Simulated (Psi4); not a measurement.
# CCSD/aug-cc-pVDZ run of CH5AlO (SMILES [CH3][AlH][OH])

What is the vertical ionisation energy of CH5AlO at CCSD/aug-cc-pVDZ? 

The results are computed with Psi4 1.11.

1 further run of the same task is left out (set aside as unsound or not needed).

**1. The structure to begin with**

CH5AlO has 8 atoms, charge 0, and is taken as a singlet. SMILES: `[CH3][AlH][OH]`. The shape is that of a PBE0-D4/def2-TZVP optimisation. This is one conformer, not always the lowest.

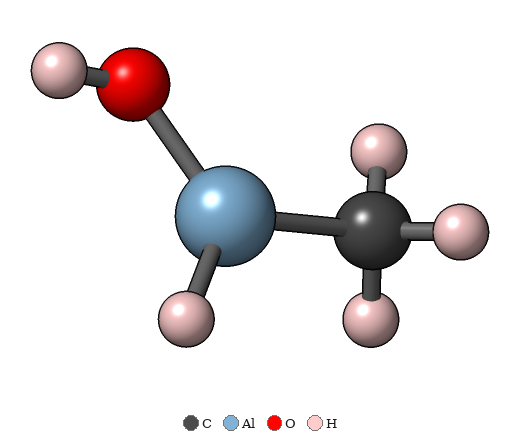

The structure, seen from a chosen angle (carbon dark grey, aluminium light blue, oxygen red, hydrogen pink).

**2. The energy at CCSD/aug-cc-pVDZ**

File calc.py:

```python
import psi4

psi4.set_memory(1600000000)
psi4.set_num_threads(1)
psi4.core.set_output_file('ch5alo.out', False)

m = psi4.geometry("""
0 1
C     -0.777900     0.982200    -0.070900
Al     0.579700    -0.394200    -0.239900
O      0.544600    -1.676400     0.876800
H     -0.325100     1.954500     0.149300
H     -1.491400     0.755400     0.724300
H     -1.335700     1.105000    -1.004800
H      1.716800    -0.394500    -1.350200
H      1.181200    -2.389100     0.859500
symmetry c1
""")

psi4.set_options({
    'basis': 'aug-cc-pVDZ',
    'puream': True,
    'e_convergence': 1e-09,
    'd_convergence': 1e-08,
    'scf_type': 'pk',
    'num_frozen_docc': 7,
})

e = psi4.energy("ccsd")
print(f'total energy {e:.8f} hartree = {e * 27.211386:.5f} eV')
for k, v in sorted(psi4.core.scalar_variables().items()):
    print(f'{k:45s} {v:18.10f}')
```

Command:

```
$ python calc.py
```

ch5alo.out:

```text
[...]
  Running in c1 symmetry.
[...]
  Nuclear repulsion =   98.976519589456259
[...]
  Multiplicity = 1
[...]
  Nalpha       = 16
  Nbeta        = 16
[...]
    Number of basis functions: 118
[...]
   @RHF iter   1:  -357.42514809534941   -9.78858e-01   5.60351e-03 ADIIS/DIIS
[...]
   @RHF iter  11:  -357.62961326311319   -1.64846e-12   2.46002e-09 DIIS
[...]
    Orbital Energies [Eh]
    ---------------------
    Doubly Occupied:
       1A    -58.469665     2A    -20.542589     3A    -11.199422
       4A     -4.885488     5A     -3.200989     6A     -3.199113
       7A     -3.197827     8A     -1.302578     9A     -0.921949
      10A     -0.676914    11A     -0.551820    12A     -0.540018
      13A     -0.534766    14A     -0.490764    15A     -0.475697
      16A     -0.408687
[...]
  @RHF Final Energy:  -357.62961326311319
   => Energetics <=
    Nuclear Repulsion Energy =             98.9765195894562595
    One-Electron Energy =                -692.0156907191411619
    Two-Electron Energy =                 235.4095578665716744
    Total Energy =                       -357.6296132631131854
[...]
 Multipole Moments:
 ------------------------------------------------------------------------------------
     Multipole            Electronic (a.u.)      Nuclear  (a.u.)        Total (a.u.)
 ------------------------------------------------------------------------------------
 L = 1.  Multiply by 2.5417464519 to convert [e a0] to [Debye]
 Dipole X            :          1.9176102           -1.6992621            0.2183481
 Dipole Y            :         -2.8621001            2.8690055            0.0069054
 Dipole Z            :          0.5195221           -0.7373228           -0.2178007
 Magnitude           :                                                    0.3084813
[...]
      * MP2 total energy                      = -358.059437135915914
[...]
      * CCSD total energy                     = -358.091453385218074
```

Standard output:

```text
Memory set to   1.490 GiB by Python driver.
  Threads set to 1 by Python driver.
total energy -358.09145339 hartree = -9744.16476 eV
CC D1 DIAGNOSTIC                                    0.0378462257
CC D2 DIAGNOSTIC                                    0.1516333885
CC NEW D1 DIAGNOSTIC                                0.0378462257
CC T1 DIAGNOSTIC                                    0.0131371360
CCSD CORRELATION ENERGY                            -0.4618401221
CCSD DOUBLES ENERGY                                -0.4618401221
CCSD ITERATIONS                                    16.0000000000
CCSD OPPOSITE-SPIN CORRELATION ENERGY              -0.3710755253
CCSD SAME-SPIN CORRELATION ENERGY                  -0.0907645968
CCSD SINGLES ENERGY                                 0.0000000000
CCSD TOTAL ENERGY                                -358.0914533852
CURRENT CORRELATION ENERGY                         -0.4618401221
CURRENT ENERGY                                   -358.0914533852
CURRENT REFERENCE ENERGY                         -357.6296132631
DD SOLVATION ENERGY                                 0.0000000000
HF KINETIC ENERGY                                 357.5122219639
HF POTENTIAL ENERGY                              -715.1418352271
HF TOTAL ENERGY                                  -357.6296132631
HF VIRIAL RATIO                                     2.0003283560
MP2 CORRELATION ENERGY                             -0.4298238728
MP2 DOUBLES ENERGY                                 -0.4298238728
MP2 OPPOSITE-SPIN CORRELATION ENERGY               -0.3299750048
MP2 SAME-SPIN CORRELATION ENERGY                   -0.0998488680
MP2 SINGLES ENERGY                                 -0.0000000000
MP2 TOTAL ENERGY                                 -358.0594371359
NUCLEAR REPULSION ENERGY                           98.9765195895
ONE-ELECTRON ENERGY                              -692.0156907191
PCM POLARIZATION ENERGY                             0.0000000000
PE ENERGY                                           0.0000000000
SCF ITERATION ENERGY                             -357.6296132631
SCF ITERATIONS                                     11.0000000000
SCF TOTAL ENERGY                                 -357.6296132631
TWO-ELECTRON ENERGY                               235.4095578666
```

Wall time 40 s (1 thread of Intel Xeon 6975P-C (Granite Rapids), shared host); peak memory 1.5 GiB.

**3. The doublet cation at the same level**

File ch5alo.py:

```python
import psi4

psi4.set_memory('1600 MB')
psi4.set_num_threads(1)
psi4.set_output_file('ch5alo.out', False)

molecule = psi4.geometry("""
1 2
C     -1.47001795     1.85608900    -0.13398158
Al     1.09547423    -0.74493004    -0.45334530
O      1.02914485    -3.16793688     1.65691187
H     -0.61434996     3.69346971     0.28213611
H     -2.81833754     1.42749911     1.36872863
H     -2.52410718     2.08814737    -1.89879681
H      3.24428181    -0.74549696    -2.55150821
H      2.23214450    -4.51474468     1.62421960
units au
symmetry c1
""")

psi4.set_options({
    'basis': 'aug-cc-pVDZ',
    'reference': 'uhf',
    'puream': True,
    'e_convergence': 1e-09,
    'd_convergence': 1e-08,
    'scf_type': 'pk',
    'num_frozen_docc': 7,
    'maxiter': 200,
})

E = psi4.energy("ccsd")
print(f'total energy {E:.8f} hartree = {E * 27.211386:.5f} eV')
for k, v in sorted(psi4.core.scalar_variables().items()):
    print(f'{k:45s} {v:18.10f}')
```

Command:

```
$ python ch5alo.py
```

ch5alo.out:

```text
[...]
  Running in c1 symmetry.
[...]
  Nuclear repulsion =   98.976519610914892
[...]
  Multiplicity = 2
[...]
  Nalpha       = 16
  Nbeta        = 15
[...]
    Number of basis functions: 118
[...]
   @UHF iter   1:  -357.03300717572188   -5.86717e-01   5.37040e-03 ADIIS/DIIS
[...]
   @UHF iter  20:  -357.27097986653939   -9.09495e-12   5.36690e-09 DIIS
[...]
   @S^2 Observed:                7.941914646E-01
[...]
    Orbital Energies [Eh]
    ---------------------
    Alpha Occupied:
       1A    -58.755277     2A    -20.735257     3A    -11.529667
       4A     -5.165599     5A     -3.484230     6A     -3.479380
       7A     -3.476689     8A     -1.492169     9A     -1.256197
      10A     -0.885299    11A     -0.845196    12A     -0.838823
      13A     -0.811200    14A     -0.752609    15A     -0.687751
      16A     -0.679235
    Alpha Virtual:
      17A     -0.126303    18A     -0.114020    19A     -0.085225
      20A     -0.072917    21A     -0.065191    22A     -0.057702
      23A     -0.045372    24A     -0.039948    25A     -0.032956
[...]
  @UHF Final Energy:  -357.27097986653939
   => Energetics <=
    Nuclear Repulsion Energy =             98.9765196109148917
    One-Electron Energy =                -683.7830898085555873
    Two-Electron Energy =                 227.5355903311012469
    Total Energy =                       -357.2709798665393919
  UHF NO Occupations:
  HONO-2 :   14  A 1.9986084
  HONO-1 :   15  A 1.9799078
[...]
 Multipole Moments:
 ------------------------------------------------------------------------------------
     Multipole            Electronic (a.u.)      Nuclear  (a.u.)        Total (a.u.)
 ------------------------------------------------------------------------------------
 L = 1.  Multiply by 2.5417464519 to convert [e a0] to [Debye]
 Dipole X            :          1.3726106           -1.6992621           -0.3266515
 Dipole Y            :         -1.4129137            2.8690056            1.4560918
 Dipole Z            :         -0.1671405           -0.7373228           -0.9044633
 Magnitude           :                                                    1.7449809
[...]
      * MP2 total energy                      = -357.667444325298106
[...]
      * CCSD total energy                     = -357.705488431926938
```

Standard output:

```text
Memory set to   1.490 GiB by Python driver.
  Threads set to 1 by Python driver.
total energy -357.70548843 hartree = -9733.66212 eV
CC D1 DIAGNOSTIC                                    0.0000000000
CC D2 DIAGNOSTIC                                    0.0000000000
CC NEW D1 DIAGNOSTIC                                0.0000000000
CC T1 DIAGNOSTIC                                    0.0598604426
CCSD CORRELATION ENERGY                            -0.4345085654
CCSD DOUBLES ENERGY                                -0.4345085654
CCSD ITERATIONS                                    27.0000000000
CCSD OPPOSITE-SPIN CORRELATION ENERGY              -0.3492823556
CCSD SAME-SPIN CORRELATION ENERGY                  -0.0852262097
CCSD SINGLES ENERGY                                -0.0000000000
CCSD TOTAL ENERGY                                -357.7054884319
CURRENT CORRELATION ENERGY                         -0.4345085654
CURRENT ENERGY                                   -357.7054884319
CURRENT REFERENCE ENERGY                         -357.2709798665
DD SOLVATION ENERGY                                 0.0000000000
HF KINETIC ENERGY                                 357.2045044836
HF POTENTIAL ENERGY                              -714.4754843501
HF TOTAL ENERGY                                  -357.2709798665
HF VIRIAL RATIO                                     2.0001860989
MP2 CORRELATION ENERGY                             -0.3964644588
MP2 DOUBLES ENERGY                                 -0.3964644588
MP2 OPPOSITE-SPIN CORRELATION ENERGY               -0.3047241029
MP2 SAME-SPIN CORRELATION ENERGY                   -0.0917403559
MP2 SINGLES ENERGY                                 -0.0000000000
MP2 TOTAL ENERGY                                 -357.6674443253
NUCLEAR REPULSION ENERGY                           98.9765196109
ONE-ELECTRON ENERGY                              -683.7830898086
PCM POLARIZATION ENERGY                             0.0000000000
PE ENERGY                                           0.0000000000
SCF ITERATION ENERGY                             -357.2709798665
SCF ITERATIONS                                     20.0000000000
SCF TOTAL ENERGY                                 -357.2709798665
TWO-ELECTRON ENERGY                               227.5355903311
```

Wall time 2.6 min (1 thread of Intel Xeon 6975P-C (Granite Rapids), shared host); peak memory 1.5 GiB.

**4. Outcome**

At CCSD/aug-cc-pVDZ, 7 core orbitals frozen:

| quantity | value |
| --- | --- |
| singlet CH5AlO: total energy | -358.09145 Eh |
| singlet CH5AlO: HOMO energy (Hartree–Fock orbitals) | -11.12 eV |
| singlet CH5AlO: LUMO energy (Hartree–Fock orbitals) | 0.77 eV |
| singlet CH5AlO: HOMO–LUMO gap (Hartree–Fock orbitals) | 11.89 eV |
| singlet CH5AlO: correlation energy (7 core orbitals frozen) | -461.8 mEh |
| singlet CH5AlO: T1 diagnostic | 0.013 |
| doublet cation: total energy | -357.70549 Eh |
| doublet cation: HOMO energy (Hartree–Fock orbitals) (highest over α and β) | -17.69 eV |
| doublet cation: LUMO energy (Hartree–Fock orbitals) (lowest over α and β) | -8.45 eV |
| doublet cation: correlation energy (7 core orbitals frozen) | -434.5 mEh |
| doublet cation: ⟨S²⟩ of the reference determinant | 0.794 |
| doublet cation: T1 diagnostic | 0.060 |
| vertical ionisation energy (to the doublet cation) | 10.503 eV |

What this shows: The vertical ionisation energy comes to 10.50 eV (242 kcal/mol). The T1 diagnostic (doublet cation) of 0.060 is above the customary mark for such species, so a single reference may not serve.
